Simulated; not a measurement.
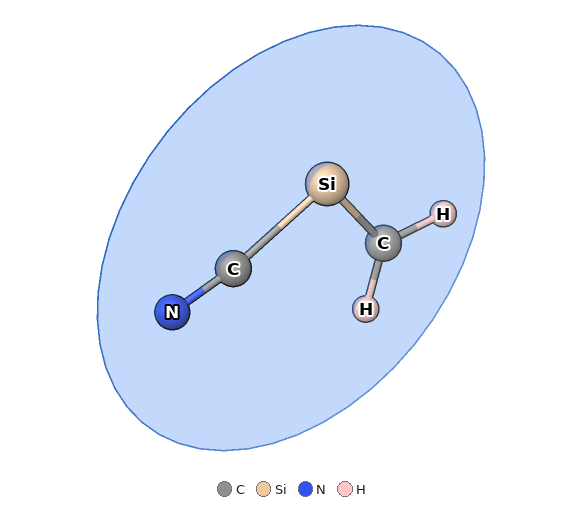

All proper rotation axes (lines) and mirror planes (discs) of the structure are drawn in. Atoms fade into the background with distance from the viewer. Charge −1, singlet. The geometry was computed by an optimisation with PBE-D4/def2-SVPD. No frequency run is at hand to confirm it as a minimum.

### Name the symmetry elements and the point group.

It has 1 mirror plane. Point group Cs. The group has 2 operations. The geometry is achiral, and symmetry allows a dipole moment.

Timing: the run behind this (6 atoms in its input) took 4.2 s (wall time) on 2 threads of Intel Xeon 6975P-C. The host was shared, and the program was a development build.
